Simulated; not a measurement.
# Neighbours in ScI₃, shell by shell

ScI₃ in the tetragonal space group P4/mbm, a = 7.701 Å and c = 5.686 Å. Cell and atoms were relaxed with PBEsol.

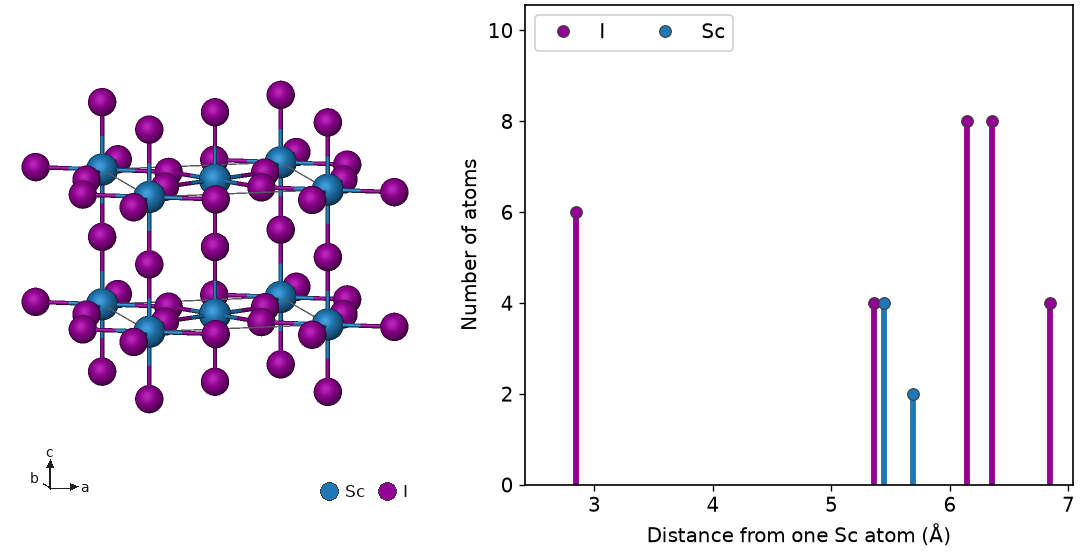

Counting outward from one Sc, the atoms come in shells: 6 I at 2.85 Å, 4 I at 5.36 Å, 4 Sc at 5.45 Å and 2 Sc at 5.69 Å. A pair distribution function has its peaks at these distances, each broadened by the atoms' motion. The nearest other Sc atoms lie 5.45 Å away, 1.91 times as far as the first shell.

```
distance (Å)  element  atoms
       2.845        I      6
       5.358        I      4
       5.445       Sc      4
       5.686       Sc      2
       6.143        I      8
       6.359        I      8
       6.841        I      4
```

The structure was constructed for the calculation and doesn't come from an experiment.

Run time: 33 s on 4 threads of Intel Xeon 6975P-C (Granite Rapids), shared host (cell relaxation, PBEsol, ScI3, 8 atoms, k-mesh 6×4×4, cutoff 420 eV).
